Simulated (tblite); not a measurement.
Geometry relaxation, with input and output: C₅H₇NO₂Si (part 1 of 2)

C₅H₇NO₂Si, SMILES C=NC1=CCOC(=O)[SiH2]1, computed with GFN2-xTB geometry optimisation, gas phase (tblite 0.8.0).

It belongs to a series of runs on one base structure; here: C replaced by Si.

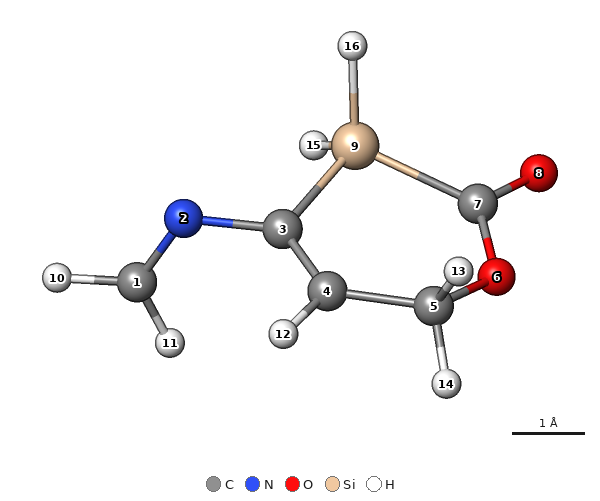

The input geometry (ball-and-stick view, seen at a tilt; atoms are numbered from 1 in the order of the input).

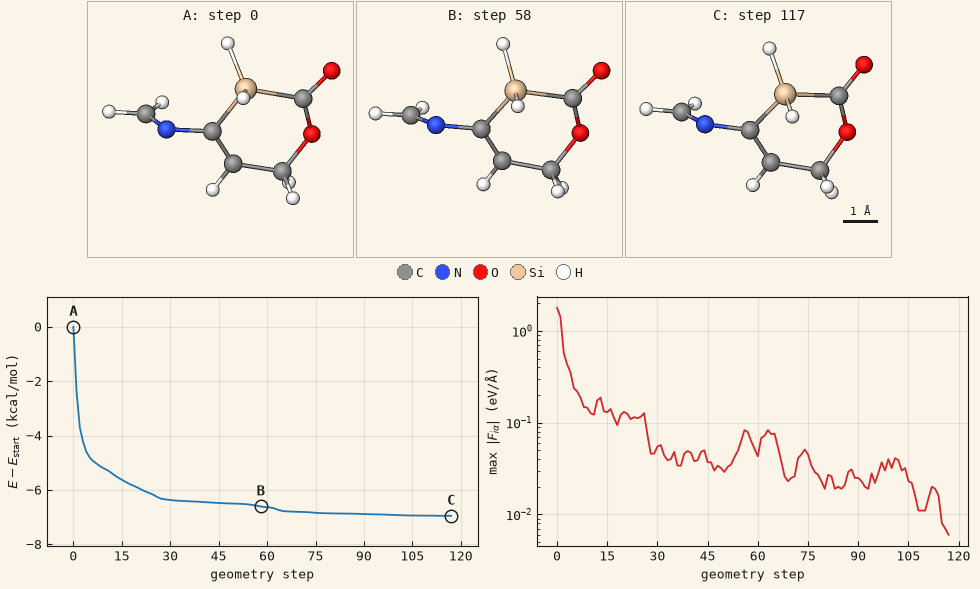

Frames of the relaxation (ball-and-stick view, seen at a tilt) above the curves, on which the letters mark them (steps are counted from 0).

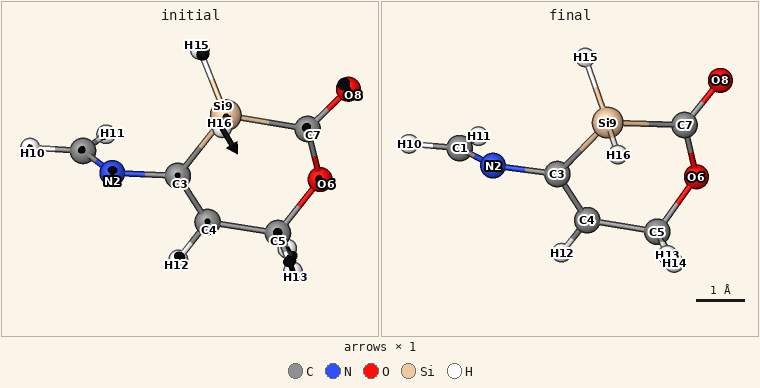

Before (left) and after (right) the relaxation, at one scale (ball-and-stick view, seen at a tilt). The black arrows give the displacements, at true length. H16 moves most after the best rigid fit: 0.65 Å. By element the largest moves are H 0.65 Å, O 0.59 Å, N 0.23 Å, C 0.22 Å, Si 0.21 Å. Among the contacts that change: Si9–H15 1.507 → 1.456 Å, Si9–H16 1.503 → 1.465 Å, C1–H10 1.116 → 1.081 Å, C7–Si9 1.892 → 1.927 Å. Among the angles that change: C1–N2–C3 115.8° → 126.1°, C3–C4–C5 128.2° → 122.0°, O8–C7–Si9 116.4° → 122.3°. After 117 geometry steps the energy has fallen by 6.95 kcal/mol. The largest force component goes from 1.8 to 0.006 eV/Å. (Atoms are counted from 1 in the order of the input.)

The input that produced these results follows, with the program's output.

The input
```
{"job": {"kind": "relax", "xc": "GFN2-xTB", "basis": "xTB"}, "charge": 0, "multiplicity": 1}
C     -2.766000     0.415100    -0.178600
N     -1.943600     0.254500     0.783700
C     -0.626900     0.021800     0.420000
C     -0.194200    -1.173500     0.013200
C      1.209600    -1.584300    -0.333900
O      2.146700    -0.551900    -0.723700
C      2.102200     0.743300    -0.292800
O      3.020500     1.533200    -0.504900
Si     0.600300     1.428600     0.630900
H     -3.841500     0.600600     0.052500
H     -2.496400     0.388600    -1.247500
H     -0.917500    -2.000800    -0.007600
H      1.652000    -2.154400     0.488600
H      1.156500    -2.254800    -1.207900
H      0.034900     2.676500     0.003700
H      0.855800     1.666400     2.092800
```

The first line tells a small driver script what to run in tblite; the rest is the geometry in Å.

Command:
```bash
OMP_NUM_THREADS=1 python <driver script> task.json out
```

What the program printed
```
step      E/eV     max force
  0    -734.18300    1.897
  1    -734.28737    1.790
  2    -734.34375    0.621
  3    -734.36623    0.467
  4    -734.38230    0.364
  5    -734.39098    0.261
  6    -734.39671    0.241
  7    -734.40064    0.223
  8    -734.40441    0.208
  9    -734.40775    0.150
 10    -734.41034    0.135
 11    -734.41327    0.144
 12    -734.41694    0.188
 13    -734.42079    0.214
 14    -734.42410    0.163
 15    -734.42699    0.147
 16    -734.42988    0.155
 17    -734.43275    0.119
 18    -734.43527    0.103
 19    -734.43743    0.133
 20    -734.43977    0.140
 21    -734.44249    0.140
 22    -734.44506    0.132
 23    -734.44716    0.121
 24    -734.44915    0.119
 25    -734.45166    0.125
 26    -734.45461    0.140
 27    -734.45690    0.092
 28    -734.45801    0.065
 29    -734.45862    0.059
 30    -734.45928    0.064
 31    -734.45992    0.066
 32    -734.46034    0.048
 33    -734.46059    0.042
 34    -734.46084    0.042
 35    -734.46115    0.055
 36    -734.46144    0.046
 37    -734.46167    0.043
 38    -734.46188    0.050
 39    -734.46215    0.051
 40    -734.46251    0.055
 41    -734.46287    0.046
 42    -734.46317    0.043
 43    -734.46346    0.051
 44    -734.46378    0.060
 45    -734.46412    0.047
 46    -734.46439    0.039
 47    -734.46459    0.032
 48    -734.46477    0.036
 49    -734.46494    0.035
 50    -734.46509    0.029
 51    -734.46526    0.035
 52    -734.46549    0.038
 53    -734.46583    0.051
 54    -734.46630    0.056
 55    -734.46692    0.073
 56    -734.46774    0.086
 57    -734.46872    0.091
 58    -734.46966    0.076
 59    -734.47032    0.056
 60    -734.47083    0.055
 61    -734.47137    0.073
 62    -734.47225    0.084
 63    -734.47430    0.114
 64    -734.47579    0.098
 65    -734.47698    0.086
 66    -734.47739    0.069
 67    -734.47770    0.038
 68    -734.47787    0.028
 69    -734.47813    0.026
 70    -734.47823    0.027
 71    -734.47840    0.037
 72    -734.47857    0.050
 73    -734.47887    0.057
 74    -734.47929    0.058
 75    -734.47976    0.051
 76    -734.48011    0.034
 77    -734.48030    0.037
 78    -734.48044    0.036
 79    -734.48058    0.027
 80    -734.48071    0.021
 81    -734.48079    0.029
 82    -734.48085    0.028
 83    -734.48091    0.020
 84    -734.48098    0.021
 85    -734.48106    0.022
 86    -734.48113    0.022
 87    -734.48123    0.030
 88    -734.48137    0.032
 89    -734.48156    0.034
 90    -734.48176    0.031
 91    -734.48194    0.024
 92    -734.48206    0.022
 93    -734.48217    0.021
 94    -734.48227    0.033
 95    -734.48238    0.025
 96    -734.48252    0.040
 97    -734.48271    0.037
 98    -734.48292    0.035
 99    -734.48312    0.043
100    -734.48332    0.037
101    -734.48354    0.045
102    -734.48375    0.039
103    -734.48388    0.030
104    -734.48396    0.036
105    -734.48403    0.026
106    -734.48411    0.027
107    -734.48418    0.017
108    -734.48422    0.012
109    -734.48424    0.012
110    -734.48426    0.013
111    -734.48430    0.022
112    -734.48437    0.028
113    -734.48446    0.025
114    -734.48453    0.025
115    -734.48456    0.011
116    -734.48457    0.010
117    -734.48458    0.008
```

Trajectory as extended XYZ (Å, eV, eV/Å), 30 of the 118 frames kept, from step=0 to step=117
```
16
Properties=species:S:1:pos:R:3:forces:R:3 step=0 energy=-734.18300
C    -2.7660    0.4151   -0.1786   -0.5290   0.0510   1.0360
N    -1.9436    0.2545    0.7837   -0.6270   0.1180  -1.7860
C    -0.6269    0.0218    0.4200    0.2090  -0.1080   0.3650
C    -0.1942   -1.1735    0.0132   -0.2680  -0.5410   0.1130
C     1.2096   -1.5843   -0.3339   -0.1100   0.8320  -0.4020
O     2.1467   -0.5519   -0.7237    0.0460   0.5420   0.3280
C     2.1022    0.7433   -0.2928    0.9820   0.1950  -0.2160
O     3.0205    1.5332   -0.5049   -0.9890  -1.5880  -0.1030
Si    0.6003    1.4286    0.6309   -0.7270   0.9070   0.7080
H    -3.8415    0.6006    0.0525    1.0250  -0.1320  -0.1170
H    -2.4964    0.3886   -1.2475   -0.0510  -0.0500   0.4400
H    -0.9175   -2.0008   -0.0076    0.3790   0.2320  -0.1480
H     1.6520   -2.1544    0.4886    0.0950   0.0550   0.1140
H     1.1565   -2.2548   -1.2079    0.1320   0.1840   0.1360
H     0.0349    2.6765    0.0037    0.4050  -0.5700   0.1980
H     0.8558    1.6664    2.0928    0.0260  -0.1270  -0.6640
16
Properties=species:S:1:pos:R:3:forces:R:3 step=4 energy=-734.38230
C    -2.7847    0.4163   -0.1805   -0.1270   0.0000   0.1430
N    -1.9440    0.2531    0.7352   -0.0850   0.0010   0.1130
C    -0.6235    0.0154    0.4353    0.0280  -0.0780  -0.0620
C    -0.1934   -1.1799    0.0208   -0.0420   0.0090   0.0150
C     1.2102   -1.5512   -0.3382   -0.0230  -0.0200   0.0300
O     2.1411   -0.5362   -0.7053   -0.1740   0.0530   0.1420
C     2.0897    0.7375   -0.2741    0.1290   0.0420  -0.0110
O     3.0172    1.4721   -0.5302   -0.1040  -0.2060  -0.0570
Si    0.5686    1.4514    0.6574    0.0420  -0.1670  -0.0400
H    -3.8193    0.6011    0.0609   -0.0070   0.0400   0.1040
H    -2.5091    0.3853   -1.2270   -0.0760  -0.0320  -0.3550
H    -0.9019   -2.0017   -0.0232    0.1310   0.0010  -0.1400
H     1.6533   -2.1356    0.4824    0.0790   0.0820   0.0820
H     1.1683   -2.2332   -1.2001    0.0750   0.1610  -0.0200
H     0.0582    2.6525    0.0098    0.0560   0.0800  -0.0870
H     0.8617    1.6620    2.0652    0.0980   0.0330   0.1430
16
Properties=species:S:1:pos:R:3:forces:R:3 step=8 energy=-734.40441
C    -2.7945    0.4147   -0.1825   -0.0260  -0.0020  -0.1120
N    -1.9535    0.2512    0.7335    0.0370  -0.0160  -0.0950
C    -0.6300    0.0090    0.4340   -0.0520   0.1050   0.0480
C    -0.1956   -1.1823    0.0224    0.0110  -0.0600  -0.0310
C     1.2069   -1.5476   -0.3274    0.0410  -0.0310   0.0580
O     2.1229   -0.5320   -0.6882    0.1110  -0.0360  -0.0700
C     2.0881    0.7360   -0.2650    0.0230   0.0530  -0.0050
O     3.0217    1.4468   -0.5495    0.0340   0.1020  -0.0060
Si    0.5681    1.4435    0.6641    0.0080   0.0480   0.0640
H    -3.8217    0.6092    0.0799   -0.0540   0.0350   0.0200
H    -2.5336    0.3797   -1.2490   -0.1450  -0.0210   0.1480
H    -0.8860   -2.0096   -0.0499   -0.0790  -0.0920  -0.0790
H     1.6642   -2.1204    0.4946   -0.0210  -0.0140   0.0410
H     1.1824   -2.2074   -1.2040    0.0120  -0.0200   0.0240
H     0.0757    2.6531    0.0005    0.0700  -0.0470   0.0010
H     0.8774    1.6649    2.0753    0.0280  -0.0040  -0.0060
16
Properties=species:S:1:pos:R:3:forces:R:3 step=12 energy=-734.41694
C    -2.8160    0.4139   -0.1873   -0.0860   0.0180   0.0980
N    -1.9590    0.2521    0.7130    0.0390   0.0510   0.0770
C    -0.6350    0.0064    0.4323    0.0090  -0.0440  -0.0930
C    -0.2006   -1.1886    0.0185    0.0570  -0.0420  -0.0610
C     1.2141   -1.5480   -0.3127   -0.0010   0.0710  -0.0510
O     2.1335   -0.5311   -0.6860   -0.0130   0.0350   0.0870
C     2.0987    0.7420   -0.2651    0.0130  -0.0400  -0.0040
O     3.0266    1.4571   -0.5607   -0.0730   0.0240   0.0290
Si    0.5752    1.4406    0.6784    0.0260  -0.1140  -0.0580
H    -3.8362    0.6228    0.0974   -0.0150  -0.0020   0.0190
H    -2.5844    0.3697   -1.2503   -0.0530  -0.0210  -0.1260
H    -0.8883   -2.0255   -0.0877    0.0690   0.1750  -0.0020
H     1.6676   -2.1156    0.5158   -0.0250   0.0180  -0.0210
H     1.1953   -2.1990   -1.1961    0.0220  -0.0960   0.0900
H     0.1046    2.6454   -0.0068    0.0290  -0.0180   0.0260
H     0.8964    1.6667    2.0859    0.0030  -0.0160  -0.0100
16
Properties=species:S:1:pos:R:3:forces:R:3 step=16 energy=-734.42988
C    -2.8460    0.4152   -0.1808    0.0560  -0.0070  -0.0650
N    -1.9592    0.2638    0.6945   -0.0330  -0.0150  -0.0460
C    -0.6395    0.0017    0.4098   -0.0350   0.1300  -0.0280
C    -0.1935   -1.1893   -0.0010   -0.0260   0.1410  -0.0590
C     1.2267   -1.5402   -0.3044    0.0030  -0.0810   0.0200
O     2.1529   -0.5292   -0.6714    0.0430  -0.0740  -0.0410
C     2.1080    0.7441   -0.2618   -0.0340  -0.0210   0.0260
O     3.0175    1.4780   -0.5663   -0.0100  -0.0330   0.0070
Si    0.5857    1.4169    0.6848   -0.0350   0.0750   0.0140
H    -3.8587    0.6383    0.1242    0.0540  -0.0140   0.0770
H    -2.6594    0.3529   -1.2592   -0.0180  -0.0190   0.0980
H    -0.8835   -2.0124   -0.1312   -0.0080  -0.0370  -0.0140
H     1.6630   -2.1043    0.5342    0.0180   0.0420   0.0640
H     1.2175   -2.2166   -1.1663    0.0730  -0.0380  -0.0430
H     0.1451    2.6287   -0.0054   -0.0170   0.0160   0.0240
H     0.9158    1.6613    2.0890   -0.0300  -0.0660  -0.0340
16
Properties=species:S:1:pos:R:3:forces:R:3 step=20 energy=-734.43977
C    -2.8680    0.4157   -0.1801   -0.0530  -0.0110   0.0760
N    -1.9617    0.2736    0.6744    0.0700   0.0330  -0.0100
C    -0.6467    0.0196    0.3807    0.0720  -0.0910  -0.0250
C    -0.1913   -1.1682   -0.0347    0.0280  -0.1070  -0.0320
C     1.2362   -1.5446   -0.2974    0.0080   0.0480  -0.0150
O     2.1731   -0.5406   -0.6636   -0.0330   0.0210  -0.0030
C     2.1090    0.7342   -0.2568    0.0110  -0.0310  -0.0510
O     3.0050    1.4827   -0.5676    0.0320  -0.0430   0.0130
Si    0.5887    1.4124    0.6880    0.0320   0.0310  -0.0510
H    -3.8644    0.6463    0.1653   -0.0410  -0.0170   0.0240
H    -2.7207    0.3344   -1.2573    0.0290  -0.0010  -0.0530
H    -0.8757   -1.9985   -0.1686   -0.0130   0.0370  -0.0150
H     1.6601   -2.0837    0.5653   -0.0830   0.0300   0.0350
H     1.2533   -2.2398   -1.1474    0.0120   0.0190   0.0540
H     0.1714    2.6260    0.0003   -0.0470   0.1310  -0.0170
H     0.9239    1.6395    2.0880   -0.0240  -0.0490   0.0700
16
Properties=species:S:1:pos:R:3:forces:R:3 step=24 energy=-734.44915
C    -2.8864    0.4120   -0.1696    0.0790  -0.0080  -0.0250
N    -1.9473    0.2868    0.6527   -0.0070  -0.0250   0.0230
C    -0.6373    0.0252    0.3488   -0.0220   0.0510  -0.0250
C    -0.1854   -1.1631   -0.0712   -0.0460   0.0300   0.0380
C     1.2456   -1.5447   -0.2932   -0.0400  -0.0240   0.0240
O     2.1852   -0.5495   -0.6631   -0.0450   0.0390   0.0110
C     2.1101    0.7239   -0.2624    0.0400   0.1090   0.0040
O     3.0068    1.4749   -0.5653    0.1120   0.0080  -0.0390
Si    0.5942    1.4221    0.6783   -0.0230  -0.0110  -0.0160
H    -3.8739    0.6454    0.2069    0.0680  -0.0380  -0.0220
H    -2.7640    0.3192   -1.2533   -0.0550   0.0080   0.0610
H    -0.8771   -1.9843   -0.2025   -0.0230  -0.0470  -0.0500
H     1.6359   -2.0568    0.6011   -0.0150   0.0150   0.0130
H     1.2887   -2.2609   -1.1213   -0.0030  -0.0470   0.0150
H     0.1788    2.6554    0.0068    0.0260  -0.0270   0.0680
H     0.9183    1.6033    2.0959   -0.0470  -0.0320  -0.0810
16
Properties=species:S:1:pos:R:3:forces:R:3 step=28 energy=-734.45801
C    -2.8973    0.4067   -0.1588   -0.0240   0.0000  -0.0090
N    -1.9332    0.2974    0.6341   -0.0290  -0.0010  -0.0170
C    -0.6314    0.0347    0.3083   -0.0140   0.0080   0.0330
C    -0.1890   -1.1597   -0.1034   -0.0210   0.0190  -0.0410
C     1.2463   -1.5436   -0.2822    0.0020   0.0330   0.0190
O     2.1844   -0.5455   -0.6557    0.0330  -0.0130  -0.0320
C     2.1249    0.7366   -0.2693    0.0300  -0.0240  -0.0070
O     3.0371    1.4672   -0.5748    0.0100  -0.0120  -0.0090
Si    0.5987    1.4258    0.6632    0.0320  -0.0230  -0.0150
H    -3.8707    0.6364    0.2486   -0.0290  -0.0100   0.0320
H    -2.8283    0.3032   -1.2433    0.0460  -0.0080  -0.0170
H    -0.8819   -1.9768   -0.2564   -0.0240  -0.0120   0.0070
H     1.6062   -2.0218    0.6436    0.0390   0.0260  -0.0070
H     1.3257   -2.2898   -1.0828   -0.0270   0.0370   0.0460
H     0.1976    2.6808    0.0296    0.0040  -0.0150   0.0390
H     0.9034    1.5575    2.0880   -0.0280  -0.0060  -0.0200
16
Properties=species:S:1:pos:R:3:forces:R:3 step=32 energy=-734.46034
C    -2.9046    0.4050   -0.1579   -0.0140  -0.0070   0.0040
N    -1.9345    0.3008    0.6279    0.0010   0.0110   0.0200
C    -0.6339    0.0384    0.3017   -0.0120  -0.0090  -0.0190
C    -0.1934   -1.1545   -0.1180    0.0160  -0.0080   0.0390
C     1.2460   -1.5372   -0.2767    0.0000   0.0000  -0.0140
O     2.1896   -0.5471   -0.6601   -0.0090  -0.0050  -0.0150
C     2.1351    0.7346   -0.2736    0.0050  -0.0130  -0.0180
O     3.0483    1.4637   -0.5789    0.0120  -0.0040  -0.0040
Si    0.6053    1.4213    0.6556   -0.0040  -0.0130   0.0090
H    -3.8740    0.6304    0.2638   -0.0100  -0.0160  -0.0340
H    -2.8365    0.2979   -1.2426   -0.0060   0.0070   0.0010
H    -0.8864   -1.9742   -0.2687    0.0230   0.0330  -0.0010
H     1.6054   -2.0055    0.6541   -0.0010   0.0440   0.0180
H     1.3299   -2.2929   -1.0648   -0.0140  -0.0150  -0.0170
H     0.2030    2.6851    0.0441    0.0080   0.0010   0.0010
H     0.8932    1.5432    2.0825    0.0050  -0.0070   0.0280
16
Properties=species:S:1:pos:R:3:forces:R:3 step=36 energy=-734.46144
C    -2.9085    0.4025   -0.1569    0.0180  -0.0010  -0.0090
N    -1.9368    0.3034    0.6283   -0.0030  -0.0180  -0.0160
C    -0.6369    0.0407    0.2978    0.0180   0.0330   0.0270
C    -0.1927   -1.1523   -0.1157   -0.0100   0.0260  -0.0180
C     1.2463   -1.5344   -0.2764    0.0030  -0.0030   0.0080
O     2.1898   -0.5484   -0.6686   -0.0150   0.0100  -0.0340
C     2.1407    0.7325   -0.2790   -0.0160   0.0130   0.0120
O     3.0564    1.4594   -0.5821   -0.0150  -0.0090   0.0010
Si    0.6087    1.4169    0.6549    0.0170   0.0220   0.0200
H    -3.8796    0.6232    0.2618   -0.0150  -0.0070  -0.0110
H    -2.8390    0.2974   -1.2418   -0.0070  -0.0020   0.0020
H    -0.8852   -1.9687   -0.2733   -0.0120  -0.0270   0.0070
H     1.6060   -1.9876    0.6617    0.0060  -0.0010  -0.0050
H     1.3267   -2.2964   -1.0594    0.0020  -0.0100   0.0210
H     0.2075    2.6859    0.0519    0.0160  -0.0100  -0.0010
H     0.8892    1.5350    2.0853    0.0130  -0.0160  -0.0030
16
Properties=species:S:1:pos:R:3:forces:R:3 step=40 energy=-734.46251
C    -2.9124    0.3997   -0.1582   -0.0230  -0.0060  -0.0140
N    -1.9393    0.3037    0.6248    0.0200   0.0270   0.0240
C    -0.6365    0.0478    0.2984   -0.0210  -0.0470  -0.0190
C    -0.1939   -1.1455   -0.1191   -0.0050  -0.0260  -0.0010
C     1.2461   -1.5306   -0.2747   -0.0220   0.0160  -0.0070
O     2.1843   -0.5468   -0.6851   -0.0380   0.0100   0.0020
C     2.1425    0.7306   -0.2820    0.0070  -0.0120  -0.0090
O     3.0596    1.4551   -0.5855   -0.0040   0.0290   0.0000
Si    0.6163    1.4165    0.6602   -0.0170  -0.0210  -0.0040
H    -3.8877    0.6137    0.2576    0.0340  -0.0150   0.0090
H    -2.8467    0.2954   -1.2426    0.0160  -0.0030  -0.0340
H    -0.8845   -1.9656   -0.2773    0.0010   0.0380   0.0120
H     1.6085   -1.9683    0.6694    0.0030  -0.0010  -0.0010
H     1.3257   -2.3036   -1.0463    0.0070  -0.0110   0.0180
H     0.2187    2.6851    0.0584    0.0120   0.0270  -0.0060
H     0.8917    1.5218    2.0907    0.0300  -0.0050   0.0280
16
Properties=species:S:1:pos:R:3:forces:R:3 step=44 energy=-734.46378
C    -2.9131    0.3943   -0.1634    0.0210  -0.0010  -0.0110
N    -1.9414    0.3080    0.6237   -0.0080  -0.0090  -0.0290
C    -0.6386    0.0504    0.2991    0.0110   0.0340   0.0010
C    -0.1973   -1.1422   -0.1200   -0.0120   0.0010   0.0230
C     1.2416   -1.5249   -0.2738    0.0160  -0.0180   0.0050
O     2.1684   -0.5415   -0.7078    0.0250  -0.0020  -0.0040
C     2.1436    0.7304   -0.2864   -0.0280   0.0210   0.0000
O     3.0616    1.4541   -0.5893   -0.0240  -0.0030   0.0000
Si    0.6208    1.4135    0.6671   -0.0020   0.0070   0.0090
H    -3.8897    0.5980    0.2512   -0.0070   0.0080   0.0150
H    -2.8452    0.2936   -1.2490    0.0270  -0.0150   0.0060
H    -0.8883   -1.9590   -0.2759   -0.0500  -0.0300  -0.0120
H     1.6122   -1.9462    0.6749   -0.0010   0.0230   0.0130
H     1.3232   -2.3138   -1.0283    0.0030   0.0010  -0.0170
H     0.2336    2.6886    0.0661    0.0150  -0.0140   0.0280
H     0.9011    1.5056    2.1005    0.0140  -0.0020  -0.0280
```

The GFN2-xTB geometry optimisation behind this (16 atoms in its input) took 0.68 s on one thread of Arm Neoverse V2, with a peak memory of 0.18 GiB. The host was shared, so the time is rough.
